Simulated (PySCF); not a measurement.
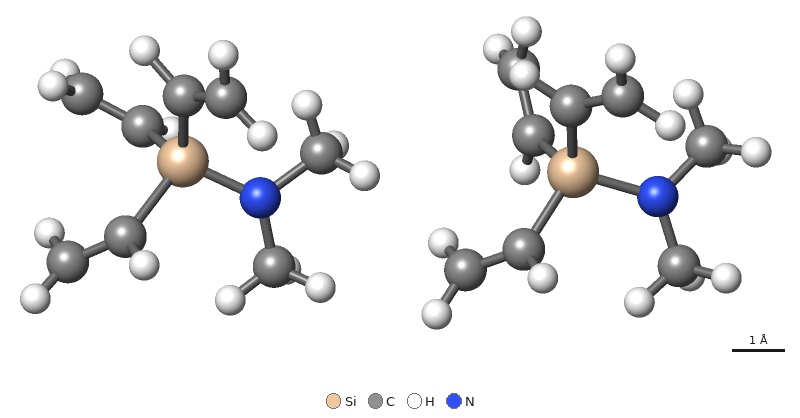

Two geometries of C₈H₁₅NSi, drawn at one scale. One is the start of a relaxation, the other its converged end. The picture is a ball-and-stick view, seen at a tilt.

Theory: PBE0-D3(BJ)/def2-SVP geometry optimisation, gas phase (PySCF). 

Which geometry has the lower energy?

The right one is the relaxed one. The start comes from GFN2-xTB. Its atoms were then displaced at random by about 0.03 Å. An H atom moves most after the best rigid fit: 1.79 Å. Largest moves by element: H 1.79 Å, C 0.87 Å, Si 0.31 Å, N 0.06 Å. Near-neighbour distances that change, for instance: C–Si 1.972 → 1.872 Å, C–H 1.000 → 1.096 Å, C–H 1.188 → 1.099 Å, N–Si 1.681 → 1.744 Å. Among the angles between lasting bonds that change: C–C–H 113.1° → 121.7°, H–C–H 114.7° → 107.4°, C–C–H 129.5° → 122.3°. Among other motions, groups turn about C–Si by about 65°. Over 30 geometry steps the energy falls by 121.1 kJ/mol. Cost: 15 min on 1 thread of Arm Neoverse V1, with other jobs on the host.
